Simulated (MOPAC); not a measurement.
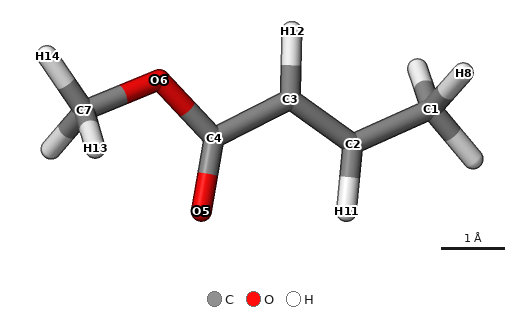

The structure as given in the input (stick view, seen at a tilt; atoms are numbered from 1 in the order of the input). Bond lengths as drawn: C–C 1.32 to 1.49 Å, C–H 1.08 to 1.11 Å and C–O 1.20 to 1.41 Å.

C₅H₈O₂: geometry relaxation (part 1 of 2)

- system: C₅H₈O₂ (methyl crotonate)
- method: PM6-ORG, closed shell, dispersion built in (MOPAC 23.2.5)

The atoms were displaced at random from an optimised geometry.

## The input (mol.mop)
```
SINGLET EF DISP BONDS GNORM=0.01 CYCLES=300 GRADIENTS PM6-ORG AUX(PRECISION=6) THREADS=1
optimise of C5H8O2

C     -2.712266     0.664568     1.083253
C     -1.422453     0.787034     0.349129
C     -0.485857    -0.142675     0.319735
C      0.778911     0.042284    -0.426987
O      1.091274     1.019872    -1.050104
O      1.562096    -1.044529    -0.315911
C      2.800154    -0.964069    -0.991829
H     -2.518627     0.556383     2.151966
H     -3.344285     1.559046     0.924942
H     -3.258486    -0.199234     0.739281
H     -1.215890     1.711830    -0.191229
H     -0.600335    -1.088988     0.846521
H      3.422740    -0.133759    -0.617915
H      3.327061    -1.912766    -0.791834
H      2.666538    -0.812657    -2.056396
```

Machine: 1 thread of Arm Neoverse V2, 24 GiB of memory available, shared host.

Launched with:
```bash
mopac mol.mop
```

## The program's output
```
MOPAC v23.2.5
PM6-ORG CALCULATION RESULTS

 *  PM6-ORG    - The PM6-ORG Hamiltonian to be used
 *  SINGLET    - SPIN STATE DEFINED AS A SINGLET
 *  EF         - USE EF ROUTINE FOR MINIMUM SEARCH
 *  THREADS=1  - MULTI-THREADING NOT USED
 *  CYCLES=    - DO A MAXIMUM OF 300 STEPS
 *  GNORM      - EXIT WHEN GRADIENT NORM DROPS BELOW 0.010
 *  AUX        - OUTPUT AUXILIARY INFORMATION
 *  GRADIENTS  - ALL GRADIENTS TO BE PRINTED
 *  DISP       - PRINT DISPERSION AND HYDROGEN BOND ENERGIES
 *  BONDS      - FINAL BOND-ORDER MATRIX TO BE PRINTED
SINGLET EF DISP BONDS GNORM=0.01 CYCLES=300 GRADIENTS PM6-ORG AUX(PRECISION=6) THREADS=1
 optimise of C5H8O2

   ATOM   CHEMICAL          X               Y               Z
  NUMBER   SYMBOL      (ANGSTROMS)     (ANGSTROMS)     (ANGSTROMS)

     1       C         -2.71226600  *   0.66456800  *   1.08325300  *
     2       C         -1.42245300  *   0.78703400  *   0.34912900  *
     3       C         -0.48585700  *  -0.14267500  *   0.31973500  *
     4       C          0.77891100  *   0.04228400  *  -0.42698700  *
     5       O          1.09127400  *   1.01987200  *  -1.05010400  *
     6       O          1.56209600  *  -1.04452900  *  -0.31591100  *
     7       C          2.80015400  *  -0.96406900  *  -0.99182900  *
     8       H         -2.51862700  *   0.55638300  *   2.15196600  *
     9       H         -3.34428500  *   1.55904600  *   0.92494200  *
    10       H         -3.25848600  *  -0.19923400  *   0.73928100  *
    11       H         -1.21589000  *   1.71183000  *  -0.19122900  *
    12       H         -0.60033500  *  -1.08898800  *   0.84652100  *
    13       H          3.42274000  *  -0.13375900  *  -0.61791500  *
    14       H          3.32706100  *  -1.91276600  *  -0.79183400  *
    15       H          2.66653800  *  -0.81265700  *  -2.05639600  *

          CARTESIAN COORDINATES

    NO.       ATOM           X           Y           Z

     1         C         -2.7123      0.6646      1.0833
     2         C         -1.4225      0.7870      0.3491
     3         C         -0.4859     -0.1427      0.3197
     4         C          0.7789      0.0423     -0.4270
     5         O          1.0913      1.0199     -1.0501
     6         O          1.5621     -1.0445     -0.3159
     7         C          2.8002     -0.9641     -0.9918
     8         H         -2.5186      0.5564      2.1520
     9         H         -3.3443      1.5590      0.9249
    10         H         -3.2585     -0.1992      0.7393
    11         H         -1.2159      1.7118     -0.1912
    12         H         -0.6003     -1.0890      0.8465
    13         H          3.4227     -0.1338     -0.6179
    14         H          3.3271     -1.9128     -0.7918
    15         H          2.6665     -0.8127     -2.0564

           Empirical Formula: C5 H8 O2  =    15 atoms

      MOLECULAR POINT GROUP   :   Cs

 SINGLET STATE CALCULATION

      RHF CALCULATION, NO. OF DOUBLY OCCUPIED LEVELS = 20

          Geometry optimization using EF

          DIAGONAL MATRIX USED AS START HESSIAN
```

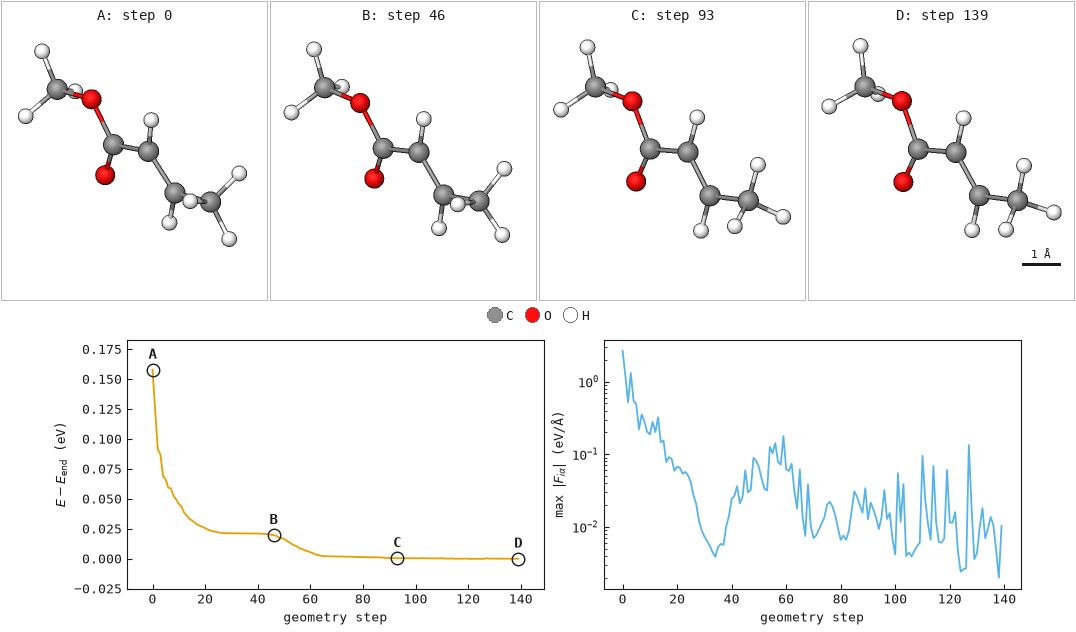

Frames of the relaxation (ball-and-stick view, seen at a tilt) above the curves, on which the letters mark them (steps are counted from 0).

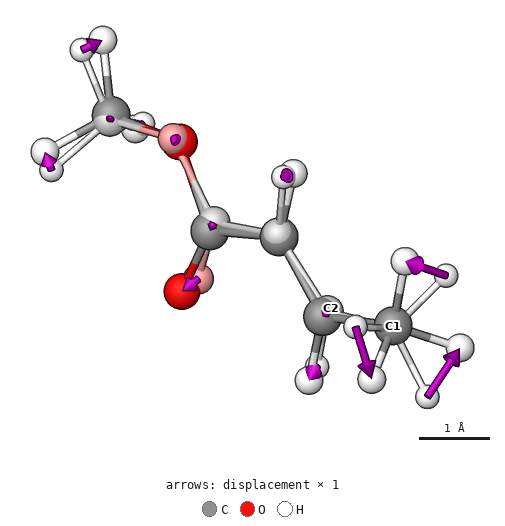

Start (faint) and end (solid) with the displacements as pink arrows, at true length (ball-and-stick view, seen at a tilt). The two geometries are laid on each other by the best rigid fit. The energy falls by 0.158 eV in 139 geometry steps. The largest force component goes from 2.7 to 0.01 eV/Å. The atom that moves furthest after the best rigid fit is H9 (0.90 Å). Largest moves by element: H 0.90 Å, O 0.32 Å, C 0.13 Å. Among the contacts that change: C1–H10 1.078 → 1.098 Å, O6–C7 1.413 → 1.431 Å, C2–C3 1.320 → 1.337 Å, C4–O6 1.344 → 1.356 Å. Among the angles that change: C4–O6–C7 115.1° → 120.6°, C3–C2–H11 116.9° → 122.1°, C1–C2–H11 118.6° → 114.8°. (Atoms are counted from 1 in the order of the input.)

```
 CYCLE:     1 TIME:   0.008 TIME LEFT:  2.00D  GRAD.:   117.201 HEAT: -78.80882
 CYCLE:     2 TIME:   0.008 TIME LEFT:  2.00D  GRAD.:    54.308 HEAT: -79.57589
 CYCLE:     3 TIME:   0.000 TIME LEFT:  2.00D  GRAD.:    27.673 HEAT: -80.34449
 CYCLE:     4 TIME:   0.000 TIME LEFT:  2.00D  GRAD.:    54.993 HEAT: -80.43900
 CYCLE:     5 TIME:   0.008 TIME LEFT:  2.00D  GRAD.:    29.767 HEAT: -80.85928
 CYCLE:     6 TIME:   0.000 TIME LEFT:  2.00D  GRAD.:    23.807 HEAT: -80.91934
 CYCLE:     7 TIME:   0.000 TIME LEFT:  2.00D  GRAD.:    13.252 HEAT: -81.08070
 CYCLE:     8 TIME:   0.008 TIME LEFT:  2.00D  GRAD.:    21.601 HEAT: -81.09574
 CYCLE:     9 TIME:   0.000 TIME LEFT:  2.00D  GRAD.:    15.642 HEAT: -81.23587
 CYCLE:    10 TIME:   0.000 TIME LEFT:  2.00D  GRAD.:    12.616 HEAT: -81.31010
[... 120 lines of further cycles ...]
 CYCLE:   131 TIME:   0.008 TIME LEFT:  2.00D  GRAD.:     0.279 HEAT: -82.44651
 CYCLE:   132 TIME:   0.000 TIME LEFT:  2.00D  GRAD.:     0.481 HEAT: -82.44687
 CYCLE:   133 TIME:   0.000 TIME LEFT:  2.00D  GRAD.:     0.986 HEAT: -82.44638
 CYCLE:   134 TIME:   0.000 TIME LEFT:  2.00D  GRAD.:     0.521 HEAT: -82.44720
 CYCLE:   135 TIME:   0.008 TIME LEFT:  2.00D  GRAD.:     0.520 HEAT: -82.44795
 CYCLE:   136 TIME:   0.000 TIME LEFT:  2.00D  GRAD.:     0.733 HEAT: -82.44853
 CYCLE:   137 TIME:   0.000 TIME LEFT:  2.00D  GRAD.:     0.567 HEAT: -82.44871
 CYCLE:   138 TIME:   0.000 TIME LEFT:  2.00D  GRAD.:     0.295 HEAT: -82.44871
 CYCLE:   139 TIME:   0.008 TIME LEFT:  2.00D  GRAD.:     0.132 HEAT: -82.44883
 CYCLE:   140 TIME:   0.000 TIME LEFT:  2.00D  GRAD.:     0.562 HEAT: -82.44790

 HEAT OF FORMATION IS ESSENTIALLY STATIONARY

 -------------------------------------------------------------------------------
 SINGLET EF DISP BONDS GNORM=0.01 CYCLES=300 GRADIENTS PM6-ORG AUX(PRECISION=6) THREADS=1
 optimise of C5H8O2

     GEOMETRY OPTIMISED USING EIGENVECTOR FOLLOWING (EF).
     SCF FIELD WAS ACHIEVED

                              PM6-ORG CALCULATION

          FINAL HEAT OF FORMATION =        -82.44788 KCAL/MOL =    -344.96195 KJ/MOL

          TOTAL ENERGY            =     -30206.80810 KCAL/MOL = ELECTRONIC ENERGY + CORE-CORE REPULSION
          ENERGY OF ATOMS         =      30136.28794 KCAL/MOL
                              SUM =        -70.52015 KCAL/MOL
          DISPERSION ENERGY       =        -22.68556 KCAL/MOL
          H - H CORRECTION ENERGY =         10.75783 KCAL/MOL
                              SUM =        -82.44788 KCAL/MOL = FINAL HEAT OF FORMATION

          TOTAL ENERGY            =      -1309.89118 EV
          ELECTRONIC ENERGY       =      -5177.23106 EV
          CORE-CORE REPULSION     =       3867.33989 EV
          COSMO AREA              =        147.13 SQUARE ANGSTROMS
          COSMO VOLUME            =        132.48 CUBIC ANGSTROMS

          GRADIENT NORM           =          0.56229          =       0.14518 PER ATOM
          IONIZATION POTENTIAL    =         10.786600 EV
          HOMO LUMO ENERGIES (EV) =        -10.787  0.202
          NO. OF FILLED LEVELS    =         20
          MOLECULAR WEIGHT        =        100.1170         POINT GROUP:  Cs

          MOLECULAR DIMENSIONS (Angstroms)

            Atom       Atom       Distance
            H    14    H     8     7.42903
            H    10    O     5     3.57558
            H    13    H     9     2.45446

          SCF CALCULATIONS        =        151

          WALL-CLOCK TIME         =      0.312 SECONDS
          COMPUTATION TIME        =      0.305 SECONDS

          LARGEST ATOMIC GRADIENTS

          Atom     Label                     Cartesian Gradients           Cartesian Coordinates       |Gradient|
                                           X          Y          Z        X          Y          Z

             7       C                  -0.209      0.095      0.119    2.80750   -1.06342   -1.02757      0.259
            15       H                   0.044      0.090     -0.238    2.75562   -0.81965   -2.10275      0.258
            13       H                   0.170      0.045      0.094    3.51167   -0.37932   -0.52354      0.200
             1       C                   0.114      0.047     -0.135   -2.71772    0.60953    1.09575      0.183
            14       H                   0.041     -0.167      0.013    3.12177   -2.11225   -0.88616      0.173
            10       H                  -0.029     -0.152      0.072   -2.83047   -0.39620    1.52184      0.171
             8       H                  -0.008      0.079      0.095   -2.83497    1.33293    1.91359      0.124
             6       O                  -0.065     -0.023      0.059    1.51480   -1.01584   -0.41682      0.091
             2       C                  -0.065      0.035      0.051   -1.41771    0.82421    0.39713      0.090
             9       H                   0.001     -0.038     -0.066   -3.55266    0.77132    0.40117      0.076

       FINAL  POINT  AND  DERIVATIVES

   PARAMETER     ATOM    TYPE            VALUE        GRADIENT
      1          1  C    CARTESIAN X    -2.717720      0.113628  KCAL/ANGSTROM
      2          1  C    CARTESIAN Y     0.609529      0.047382  KCAL/ANGSTROM
      3          1  C    CARTESIAN Z     1.095751     -0.135054  KCAL/ANGSTROM
      4          2  C    CARTESIAN X    -1.417713     -0.065210  KCAL/ANGSTROM
      5          2  C    CARTESIAN Y     0.824211      0.035276  KCAL/ANGSTROM
      6          2  C    CARTESIAN Z     0.397131      0.050630  KCAL/ANGSTROM
      7          3  C    CARTESIAN X    -0.485307      0.037762  KCAL/ANGSTROM
      8          3  C    CARTESIAN Y    -0.127014     -0.048553  KCAL/ANGSTROM
      9          3  C    CARTESIAN Z     0.278839     -0.031489  KCAL/ANGSTROM
     10          4  C    CARTESIAN X     0.788812      0.001661  KCAL/ANGSTROM
     11          4  C    CARTESIAN Y     0.129577      0.050977  KCAL/ANGSTROM
     12          4  C    CARTESIAN Z    -0.423900     -0.032408  KCAL/ANGSTROM
     13          5  O    CARTESIAN X     1.179013     -0.025011  KCAL/ANGSTROM
     14          5  O    CARTESIAN Y     1.149808     -0.033159  KCAL/ANGSTROM
     15          5  O    CARTESIAN Z    -0.937202     -0.006401  KCAL/ANGSTROM
     16          6  O    CARTESIAN X     1.514799     -0.065314  KCAL/ANGSTROM
     17          6  O    CARTESIAN Y    -1.015841     -0.022503  KCAL/ANGSTROM
     18          6  O    CARTESIAN Z    -0.416821      0.059379  KCAL/ANGSTROM
     19          7  C    CARTESIAN X     2.807504     -0.209310  KCAL/ANGSTROM
     20          7  C    CARTESIAN Y    -1.063419      0.095034  KCAL/ANGSTROM
     21          7  C    CARTESIAN Z    -1.027567      0.118986  KCAL/ANGSTROM
     22          8  H    CARTESIAN X    -2.834967     -0.007716  KCAL/ANGSTROM
     23          8  H    CARTESIAN Y     1.332926      0.079084  KCAL/ANGSTROM
     24          8  H    CARTESIAN Z     1.913586      0.095103  KCAL/ANGSTROM
     25          9  H    CARTESIAN X    -3.552656      0.000989  KCAL/ANGSTROM
     26          9  H    CARTESIAN Y     0.771322     -0.038161  KCAL/ANGSTROM
     27          9  H    CARTESIAN Z     0.401174     -0.065907  KCAL/ANGSTROM
     28         10  H    CARTESIAN X    -2.830475     -0.029237  KCAL/ANGSTROM
     29         10  H    CARTESIAN Y    -0.396198     -0.152244  KCAL/ANGSTROM
     30         10  H    CARTESIAN Z     1.521842      0.071889  KCAL/ANGSTROM
     31         11  H    CARTESIAN X    -1.281056      0.019135  KCAL/ANGSTROM
     32         11  H    CARTESIAN Y     1.825081      0.013694  KCAL/ANGSTROM
     33         11  H    CARTESIAN Z    -0.017110     -0.022497  KCAL/ANGSTROM
     34         12  H    CARTESIAN X    -0.631296     -0.026595  KCAL/ANGSTROM
     35         12  H    CARTESIAN Y    -1.124826      0.005267  KCAL/ANGSTROM
     36         12  H    CARTESIAN Z     0.695560      0.028641  KCAL/ANGSTROM
     37         13  H    CARTESIAN X     3.511665      0.170368  KCAL/ANGSTROM
     38         13  H    CARTESIAN Y    -0.379321      0.045277  KCAL/ANGSTROM
     39         13  H    CARTESIAN Z    -0.523543      0.093611  KCAL/ANGSTROM
     40         14  H    CARTESIAN X     3.121765      0.040982  KCAL/ANGSTROM
     41         14  H    CARTESIAN Y    -2.112251     -0.167323  KCAL/ANGSTROM
     42         14  H    CARTESIAN Z    -0.886162      0.013302  KCAL/ANGSTROM
     43         15  H    CARTESIAN X     2.755620      0.043867  KCAL/ANGSTROM
     44         15  H    CARTESIAN Y    -0.819651      0.089952  KCAL/ANGSTROM
     45         15  H    CARTESIAN Z    -2.102753     -0.237784  KCAL/ANGSTROM

   ATOM   CHEMICAL          X               Y               Z
  NUMBER   SYMBOL      (ANGSTROMS)     (ANGSTROMS)     (ANGSTROMS)

     1       C         -2.71771974  *   0.60952893  *   1.09575111  *
     2       C         -1.41771259  *   0.82421149  *   0.39713129  *
     3       C         -0.48530744  *  -0.12701398  *   0.27883868  *
     4       C          0.78881172  *   0.12957704  *  -0.42390036  *
     5       O          1.17901325  *   1.14980799  *  -0.93720157  *
     6       O          1.51479904  *  -1.01584088  *  -0.41682106  *
     7       C          2.80750384  *  -1.06341941  *  -1.02756676  *
     8       H         -2.83496657  *   1.33292558  *   1.91358630  *
     9       H         -3.55265634  *   0.77132220  *   0.40117359  *
    10       H         -2.83047467  *  -0.39619823  *   1.52184238  *
    11       H         -1.28105631  *   1.82508125  *  -0.01710980  *
    12       H         -0.63129645  *  -1.12482581  *   0.69556015  *
    13       H          3.51166503  *  -0.37932100  *  -0.52354256  *
    14       H          3.12176549  *  -2.11225150  *  -0.88616152  *
    15       H          2.75561991  *  -0.81965102  *  -2.10275338  *

                             CARTESIAN COORDINATES

   1    C       -2.717719743     0.609528926     1.095751110
   2    C       -1.417712590     0.824211490     0.397131294
   3    C       -0.485307437    -0.127013980     0.278838681
   4    C        0.788811725     0.129577038    -0.423900358
   5    O        1.179013250     1.149807991    -0.937201568
   6    O        1.514799039    -1.015840884    -0.416821057
   7    C        2.807503843    -1.063419411    -1.027566760
   8    H       -2.834966567     1.332925576     1.913586304
   9    H       -3.552656341     0.771322197     0.401173590
  10    H       -2.830474671    -0.396198227     1.521842377
  11    H       -1.281056310     1.825081245    -0.017109799
  12    H       -0.631296449    -1.124825808     0.695560154
  13    H        3.511665026    -0.379320996    -0.523542564
  14    H        3.121765494    -2.112251496    -0.886161518
  15    H        2.755619910    -0.819651021    -2.102753382

           Empirical Formula: C5 H8 O2  =    15 atoms

      MOLECULAR POINT GROUP   :   Cs

                  EIGENVALUES
 -39.93034 -39.54443 -25.91095 -24.95321 -23.47433 -21.34620 -19.63359 -18.09606
 -17.05454 -16.73525 -15.50166 -15.40084 -15.07019 -14.30117 -13.95079 -13.48243
 -12.74417 -11.59390 -11.16730 -10.78660   0.20164   1.58074   2.20359   3.26287
   3.97800   4.39257   4.93866   5.21011   5.29740   5.60354   5.74977   5.88098
   6.07023   6.12893   6.25822   6.49090

              NET ATOMIC CHARGES AND DIPOLE CONTRIBUTIONS

  ATOM NO.   TYPE          CHARGE      No. of ELECS.   s-Pop       p-Pop
    1          C          -0.177150        4.1772     0.97840     3.19875
    2          C           0.082925        3.9171     1.04648     2.87060
    3          C          -0.261842        4.2618     1.05282     3.20902
    4          C           0.833338        3.1667     1.01775     2.14892
    5          O          -0.611445        6.6114     1.92001     4.69143
    6          O          -0.604364        6.6044     1.90231     4.70205
    7          C           0.218938        3.7811     0.98420     2.79686
    8          H           0.071856        0.9281     0.92814
    9          H           0.072067        0.9279     0.92793
   10          H           0.067532        0.9325     0.93247
   11          H           0.074739        0.9253     0.92526
   12          H           0.108552        0.8914     0.89145
   13          H           0.038319        0.9617     0.96168
   14          H           0.047522        0.9525     0.95248
   15          H           0.039015        0.9610     0.96098
 DIPOLE           X         Y         Z       TOTAL
 POINT-CHG.    -1.432    -1.097     1.017     2.071
 HYBRID        -0.038     0.030     0.006     0.049
 SUM           -1.470    -1.066     1.024     2.085

          ATOMIC ORBITAL ELECTRON POPULATIONS

     Atom    s        px        py        pz
    1  C   0.97840   1.02619   1.09831   1.07425
    2  C   1.04648   0.95746   1.01527   0.89788
    3  C   1.05282   1.02909   1.08032   1.09961
    4  C   1.01775   0.78309   0.67778   0.68805
    5  O   1.92001   1.74540   1.42599   1.52004
    6  O   1.90231   1.41700   1.52378   1.76128
    7  C   0.98420   0.75562   1.04714   0.99410
    8  H   0.92814
    9  H   0.92793
   10  H   0.93247
   11  H   0.92526
   12  H   0.89145
   13  H   0.96168
   14  H   0.95248
   15  H   0.96098

          BONDING CONTRIBUTION OF EACH M.O.

  0.6658  0.6797  1.9898  1.9055  1.9717  1.7623  1.8516  1.6911  1.5969  1.4204
  1.9659  1.8690  1.8472  1.7361  1.7833  1.8943  1.4724  0.7440  0.6932  1.8645
 -1.9300 -1.9478 -1.8854 -2.0204 -2.0132 -1.8916 -1.9831 -1.8977 -1.9702 -1.9433
 -1.9217 -2.0042 -2.0208 -2.0056 -1.9829 -1.9867

            (VALENCIES)   BOND ORDERS
```
